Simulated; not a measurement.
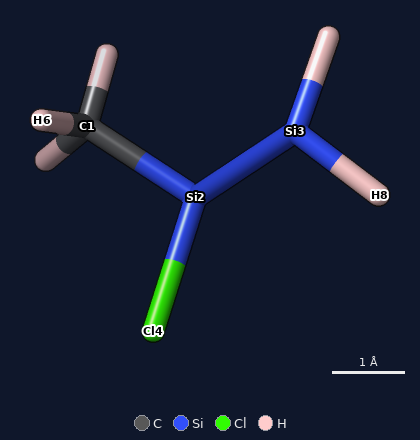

**Figure 1.** The starting structure (stick view, seen at a tilt; atoms are numbered from 1 in the order of the input). Bond lengths as drawn: Cl–Si 2.07 Å, C–H 1.09 Å, C–Si 1.87 Å, H–Si 1.49 Å and Si–Si 2.34 Å.

# Geometry relaxation of CH₅ClSi₂ (part 1 of 2)

The run: geometry relaxation of CH₅ClSi₂. Method and program: PBE0/def2-SVP, RKS.

Figures and captions count atoms from 1; the log counts them from 0 in places.

**Output**
```
The last accepted step is kept in runs//last_step.txt (removed where the run ends without a failure and the disk answers)
Functional definition: PBE0
  name "PBE0"
  parameter a = 0.25
  parameter kappa = 0.804
  parameter beta = 0.06672455060314922
  exchange = (1 - a)*pbe_x(kappa = kappa, mu = beta*pi^2/3) + a*exact_x
  correlation = pbe_c(beta = beta)
956 factors; integrals over basis functions are off by at most 3.8e-4 eV
mean field evaluation 1: about -29370.1784 eV, gradient 4.0e1 eV
mean field evaluation 2: about -29368.4904 eV, gradient 4.5e1 eV
mean field evaluation 4: about -29374.2443 eV, gradient 3.4e0 eV
mean field evaluation 8: about -29374.3022 eV, gradient 4.2e-2 eV
mean field -29374.30216821 eV, -1079.4856940646 hartree, gradient 2.7e-5 eV, S^2 0.000000; 0 other end points of the search recorded, 0 dependent functions left out
the calculation of the forces begins
reference -29374.30219517 eV, -1079.4856950554 hartree; 28, 28 occupied and 65, 65 virtual orbitals, 956 factors
relax step   1: F+E_penalty+E_count = -29374.30216821 eV  Δ(F+E_penalty+E_count) = +0.000e0 eV  max|allowed force component| = 1.546e0 eV/Å  Δτ_max = 0.0000 Å  (26 SCF iters, accepted)
these checks for a lower state are left out or cut short: starts, cluster_reference, orbital_swaps, neighbouring_geometries, increment
956 factors; integrals over basis functions are off by at most 3.6e-4 eV
mean field evaluation 16: about -29374.2005 eV, gradient 9.7e0 eV
mean field -29374.48835142 eV, -1079.4925361714 hartree, gradient 2.5e-5 eV, S^2 0.000000; 0 other end points of the search recorded, 0 dependent functions left out
the calculation of the forces begins
reference -29374.48837867 eV, -1079.4925371727 hartree; 28, 28 occupied and 65, 65 virtual orbitals, 956 factors
relax step   2: F+E_penalty+E_count = -29374.48835142 eV  Δ(F+E_penalty+E_count) = -1.862e-1 eV  max|allowed force component| = 3.954e-1 eV/Å  Δτ_max = 0.1923 Å  (30 SCF iters, accepted)
these checks for a lower state are left out or cut short: starts, cluster_reference, orbital_swaps, neighbouring_geometries, increment
956 factors; integrals over basis functions are off by at most 3.5e-4 eV
mean field -29374.51900707 eV, -1079.4936627456 hartree, gradient 1.9e-5 eV, S^2 0.000000; 0 other end points of the search recorded, 0 dependent functions left out
the calculation of the forces begins
reference -29374.51903405 eV, -1079.4936637371 hartree; 28, 28 occupied and 65, 65 virtual orbitals, 956 factors
relax step   3: F+E_penalty+E_count = -29374.51900707 eV  Δ(F+E_penalty+E_count) = -3.066e-2 eV  max|allowed force component| = 1.008e0 eV/Å  Δτ_max = 0.1196 Å  (29 SCF iters, accepted)
these checks for a lower state are left out or cut short: starts, cluster_reference, orbital_swaps, neighbouring_geometries, increment
956 factors; integrals over basis functions are off by at most 3.3e-4 eV
mean field evaluation 32: about -29374.5237 eV, gradient 1.6e-1 eV
mean field -29374.52395338 eV, -1079.4938445191 hartree, gradient 1.9e-5 eV, S^2 0.000000; 0 other end points of the search recorded, 0 dependent functions left out
the calculation of the forces begins
reference -29374.52398063 eV, -1079.4938455206 hartree; 28, 28 occupied and 65, 65 virtual orbitals, 956 factors
relax step   4: F+E_penalty+E_count = -29374.52395338 eV  Δ(F+E_penalty+E_count) = -4.946e-3 eV  max|allowed force component| = 7.760e-1 eV/Å  Δτ_max = 0.1175 Å  (29 SCF iters, accepted)
these checks for a lower state are left out or cut short: starts, cluster_reference, orbital_swaps, neighbouring_geometries, increment
956 factors; integrals over basis functions are off by at most 3.4e-4 eV
mean field -29374.54461937 eV, -1079.4946039805 hartree, gradient 1.5e-5 eV, S^2 0.000000; 0 other end points of the search recorded, 0 dependent functions left out
the calculation of the forces begins
reference -29374.54464635 eV, -1079.4946049718 hartree; 28, 28 occupied and 65, 65 virtual orbitals, 956 factors
relax step   5: F+E_penalty+E_count = -29374.54461937 eV  Δ(F+E_penalty+E_count) = -2.067e-2 eV  max|allowed force component| = 1.911e-1 eV/Å  Δτ_max = 0.1831 Å  (29 SCF iters, accepted)
these checks for a lower state are left out or cut short: starts, cluster_reference, orbital_swaps, neighbouring_geometries, increment
956 factors; integrals over basis functions are off by at most 3.3e-4 eV
mean field -29374.55888573 eV, -1079.4951282596 hartree, gradient 7.3e-5 eV, S^2 0.000000; 0 other end points of the search recorded, 0 dependent functions left out
the calculation of the forces begins
reference -29374.55891277 eV, -1079.4951292533 hartree; 28, 28 occupied and 65, 65 virtual orbitals, 956 factors
relax step   6: F+E_penalty+E_count = -29374.55888573 eV  Δ(F+E_penalty+E_count) = -1.427e-2 eV  max|allowed force component| = 3.544e-2 eV/Å  Δτ_max = 0.1317 Å  (26 SCF iters, accepted)
these checks for a lower state are left out or cut short: starts, cluster_reference, orbital_swaps, neighbouring_geometries, increment
956 factors; integrals over basis functions are off by at most 3.4e-4 eV
mean field -29374.55954214 eV, -1079.4951523820 hartree, gradient 3.8e-5 eV, S^2 0.000000; 0 other end points of the search recorded, 0 dependent functions left out
the calculation of the forces begins
reference -29374.55956915 eV, -1079.4951533747 hartree; 28, 28 occupied and 65, 65 virtual orbitals, 956 factors
relax step   7: F+E_penalty+E_count = -29374.55954214 eV  Δ(F+E_penalty+E_count) = -6.564e-4 eV  max|allowed force component| = 2.511e-2 eV/Å  Δτ_max = 0.0330 Å  (26 SCF iters, accepted)
these checks for a lower state are left out or cut short: starts, cluster_reference, orbital_swaps, neighbouring_geometries, increment
956 factors; integrals over basis functions are off by at most 3.3e-4 eV
mean field -29374.56009162 eV, -1079.4951725750 hartree, gradient 3.4e-5 eV, S^2 0.000000; 0 other end points of the search recorded, 0 dependent functions left out
the calculation of the forces begins
reference -29374.56011866 eV, -1079.4951735689 hartree; 28, 28 occupied and 65, 65 virtual orbitals, 956 factors
relax step   8: F+E_penalty+E_count = -29374.56009162 eV  Δ(F+E_penalty+E_count) = -5.495e-4 eV  max|allowed force component| = 1.343e-2 eV/Å  Δτ_max = 0.0242 Å  (26 SCF iters, accepted)
these checks for a lower state are left out or cut short: starts, cluster_reference, orbital_swaps, neighbouring_geometries, increment
956 factors; integrals over basis functions are off by at most 3.4e-4 eV
mean field -29374.56037615 eV, -1079.4951830312 hartree, gradient 3.5e-5 eV, S^2 0.000000; 0 other end points of the search recorded, 0 dependent functions left out
the calculation of the forces begins
reference -29374.56040325 eV, -1079.4951840273 hartree; 28, 28 occupied and 65, 65 virtual orbitals, 956 factors
relax step   9: F+E_penalty+E_count = -29374.56037615 eV  Δ(F+E_penalty+E_count) = -2.845e-4 eV  max|allowed force component| = 2.130e-2 eV/Å  Δτ_max = 0.0354 Å  (25 SCF iters, accepted)
these checks for a lower state are left out or cut short: starts, cluster_reference, orbital_swaps, neighbouring_geometries, increment
956 factors; integrals over basis functions are off by at most 3.3e-4 eV
mean field evaluation 64: about -29374.5564 eV, gradient 2.4e-1 eV
mean field -29374.56045051 eV, -1079.4951857642 hartree, gradient 8.9e-6 eV, S^2 0.000000; 0 other end points of the search recorded, 0 dependent functions left out
the calculation of the forces begins
reference -29374.56047762 eV, -1079.4951867605 hartree; 28, 28 occupied and 65, 65 virtual orbitals, 956 factors
relax step  10: F+E_penalty+E_count = -29374.56045051 eV  Δ(F+E_penalty+E_count) = -7.437e-5 eV  max|allowed force component| = 1.187e-2 eV/Å  Δτ_max = 0.0062 Å  (24 SCF iters, accepted)
these checks for a lower state are left out or cut short: starts, cluster_reference, orbital_swaps, neighbouring_geometries, increment
956 factors; integrals over basis functions are off by at most 3.3e-4 eV
mean field -29374.56048774 eV, -1079.4951871322 hartree, gradient 2.0e-5 eV, S^2 0.000000; 0 other end points of the search recorded, 0 dependent functions left out
the calculation of the forces begins
reference -29374.56051485 eV, -1079.4951881285 hartree; 28, 28 occupied and 65, 65 virtual orbitals, 956 factors
relax step  11: F+E_penalty+E_count = -29374.56048774 eV  Δ(F+E_penalty+E_count) = -3.723e-5 eV  max|allowed force component| = 4.295e-3 eV/Å  Δτ_max = 0.0039 Å  (23 SCF iters, accepted)
```

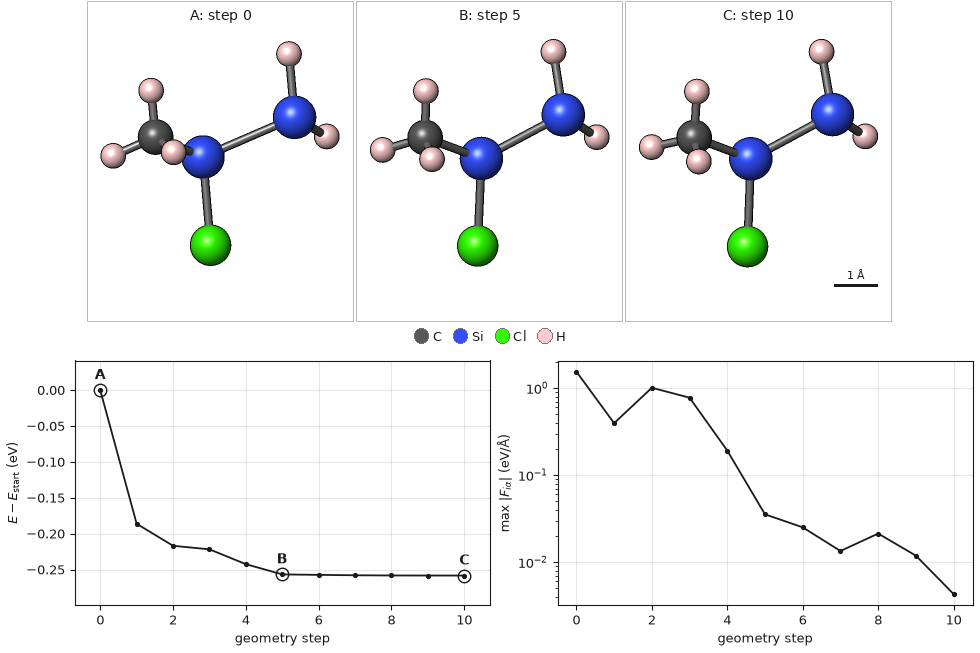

**Figure 2.** Frames of the relaxation (ball-and-stick view, seen at a tilt) above the curves, on which the letters mark them (the first geometry is step 0 here and step 1 in the log).

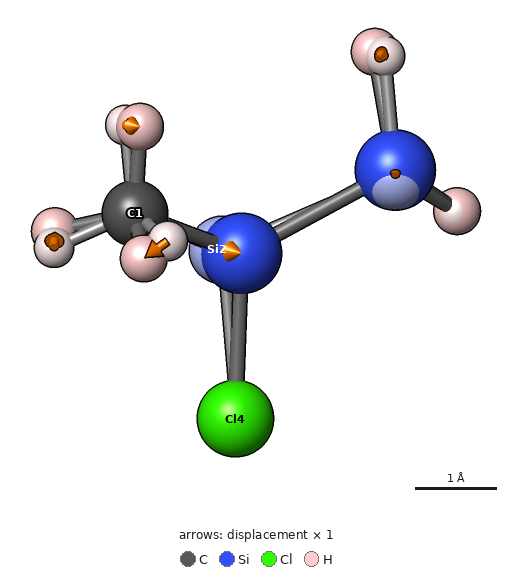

**Figure 3.** Start (faint) and end (solid) with the displacements as orange arrows, at true length (ball-and-stick view, seen at a tilt). The two geometries are laid on each other by the best rigid fit. The atom that moves furthest after the best rigid fit is H6 (0.37 Å). By element the largest moves are H 0.37 Å, Si 0.34 Å, Cl 0.06 Å, C 0.04 Å. Among the contacts that change: Si2–Si3 2.338 → 2.192 Å, Si3–H8 1.485 → 1.495 Å, C1–H5 1.093 → 1.100 Å. Among the angles that change: Si3–Si2–Cl4 108.6° → 119.2°, C1–Si2–Si3 115.2° → 124.9°, Si2–Si3–H8 109.0° → 112.4°. Over 10 geometry steps the energy falls by 0.258 eV. Largest force component: 1.5 eV/Å at the start, 0.0043 eV/Å at the end. (Atoms are counted from 1 in the order of the input.)

```
956 factors; integrals over basis functions are off by at most 3.3e-4 eV
mean field -29374.56048774 eV, -1079.4951871322 hartree, gradient 2.0e-5 eV, S^2 0.000000; 1 other end points of the search recorded, 0 dependent functions left out
the calculation of the forces begins
reference -29374.56051485 eV, -1079.4951881285 hartree; 28, 28 occupied and 65, 65 virtual orbitals, 956 factors
Total energy: -29374.56051485 eV, -1079.4951881285 hartree
Atom 0 at    -0.832411     1.389089    -0.723934 Å, force     0.000851     0.001057    -0.000297 eV/Å
Atom 1 at    -0.407695    -0.403151    -0.406395 Å, force    -0.002319     0.003680    -0.001848 eV/Å
Atom 2 at     1.330014    -1.096777     0.734984 Å, force     0.004295    -0.002630    -0.000388 eV/Å
Atom 3 at    -2.173144    -1.483170    -0.313523 Å, force    -0.000763    -0.003701     0.000858 eV/Å
Atom 4 at     0.079009     2.005112    -0.701221 Å, force     0.001362     0.000911    -0.000228 eV/Å
Atom 5 at    -1.538794     1.759687     0.035133 Å, force    -0.000519    -0.000240     0.000950 eV/Å
Atom 6 at    -1.307883     1.495332    -1.711605 Å, force     0.001547    -0.001178     0.000169 eV/Å
Atom 7 at     1.509088    -2.579258     0.655900 Å, force    -0.001218     0.002347     0.000379 eV/Å
Atom 8 at     2.553515    -0.387164     0.238263 Å, force    -0.003237    -0.000245     0.000407 eV/Å
Dipole moment:    -0.009361     0.377272    -0.154352 e Å
```

Timing: a run of the calculation behind this (9 atoms in its input) took 16 s of wall time on one thread of AMD EPYC 9R45 (Zen 5). The command was `dft run in.yaml --threads 1 --pin off --max-ram 3480MiB --events-out events.jsonl --progress --plain --runs-dir runs`. The host was shared with other jobs. The program was a development build.
